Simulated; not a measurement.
## antimonene bilayer, AB: dipole of the cell against applied field, fitted and tested on a withheld row

System: antimonene bilayer, AB, 4 Sb in the cell. Cell as run: a = 4.193, b = 4.193, c = 23.487 Å, angles 90.0, 90.0, 120.0°, 4 atoms. From the study “Antimonene bilayer (AB) in a perpendicular field”.

Method: plane-wave DFT, PBE-D3(BJ), built-in PAW; response to a field along the normal, atoms held. The program's warnings: xc potential rough in thin density. Semilocal functionals give gaps that are too small, and excitons are not included. Spin-orbit coupling is left out, which matters for the bands of elements this heavy.

Computed values, one withheld:

```csv
applied field (V/Å),dipole of the cell (e·Å)
-0.4,?
-0.3,-0.2093
-0.2,-0.1395
-0.1,-0.0697
-0.05,-0.0348
0,0.0000
0.05,0.0348
0.1,0.0697
0.2,0.1395
0.3,0.2093
0.4,0.2793
```

Choose a law, fit it, and give the withheld dipole of the cell (applied field = -0.4 V/Å).

**Law.** In a weak field the induced dipole is proportional to the field, so the points should lie on a straight line whose intercept is the permanent dipole. In symbols, p = c0 + c1 F, with dipole of the cell in e·Å.

**Fit.** Least squares on 10 rows: the means are 0.04 for F and 0.02793 for the value; the sums about the means are Sxx = 0.429 and Sxy = 0.299348. So c1 = Sxy/Sxx = 0.697781 and c0 = 0.02793 − c1 × 0.04 = 1.8765e-5.

```csv
applied field (V/Å),computed,fit,computed − fit
-0.3,-0.2093,-0.20932,0.00002
-0.2,-0.1395,-0.13954,0.00004
-0.1,-0.0697,-0.06976,0.00006
-0.05,-0.0348,-0.03487,0.00007
0,0.0000,0.00002,-0.00002
0.05,0.0348,0.03491,-0.00011
0.1,0.0697,0.06980,-0.00010
0.2,0.1395,0.13957,-0.00007
0.3,0.2093,0.20935,-0.00005
0.4,0.2793,0.27913,0.00017
```

The slope, 0.698 e Å²/V, is the response of the cell; times 14.40 eV Å it is a polarisability volume α of 10 Å³. Over the cell's area of 15.22 Å², 4πα/A = 8.29 Å, which in a slab model is d (1 − 1/ε).

**Prediction.** At applied field = -0.4 V/Å the law predicts -0.27909 e·Å. The computed value is -0.2793 e·Å, 0.00021 below the prediction (0.1 % of it). The row lies beyond the fitted rows, so this is an extrapolation. The miss is 2.5 times the rms residual of the fit, 0.00008.

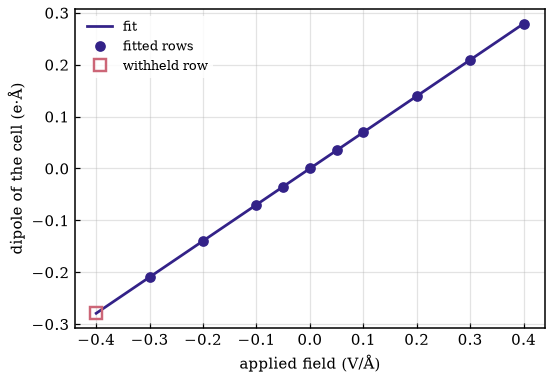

The rows, the fitted law and the withheld row.

Wall times in the study that this comes from, which may hold more runs than are used here (PBE-D3(BJ), Sb, 4 atoms, k-mesh 12×12×1, cutoff 420 eV), all on 4 threads of Intel Xeon at 2.50GHz (Skylake/Cascade Lake), shared host:

| run | runs | wall time |
| --- | --- | --- |
| SCF, bands and DOS | 1 | 21 s |
| SCF and bands | 10 | 21 to 24 s each |

[Logs are printed without paths, hosts, clocks, repeated set-up lines and the standing remarks that a program may print on its own settings, such as how far it seeks lower states.]

[Hosts, paths, dates, database ids (printed as entryN), source tags and the programs' standing remarks are cut or masked in the printed files.]

[Maps of the electrostatic potential energy from the program leave out the sawtooth potential of an applied field or a dipole correction, so their vacuum need not be flat; planar profiles and work functions include it.]
